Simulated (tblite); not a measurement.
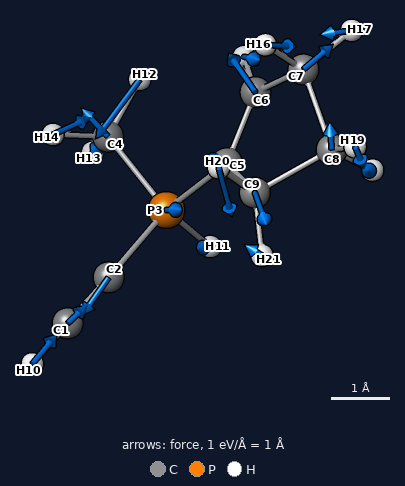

Starting geometry of C$_{8}$H$_{12}$P (charge +1) with the computed forces as blue arrows. A ball-and-stick model, seen from a free direction.

Theory: GFN2-xTB geometry optimisation, gas phase in tblite. 

> Is this structure relaxed? If not, where do the atoms go?

It isn't relaxed: the largest force vector, on a C atom, is 1.37 eV/Å. The final displacements have little in common with the starting forces (cosine between the two patterns 0.22). An H atom moves most after the best rigid fit: 1.14 Å. Largest moves by element: H 1.14 Å, C 0.53 Å, P 0.10 Å. Among the contacts that change: C–H 1.132 → 1.093 Å, C–C 1.484 → 1.509 Å, C–H 1.077 → 1.054 Å, H–P 1.404 → 1.383 Å. Bond angles that change, for instance: P–C–C 129.2° → 120.9°, C–C–H 104.0° → 111.7°, C–C–C 98.2° → 105.6°. Groups turn about C–P by about 35°, C–P by about 35°, C–C by about 30°. Over 133 geometry steps the energy falls by 14.0 kcal/mol. The run took 1.1 s on 1 thread of Arm Neoverse V1 (shared host).
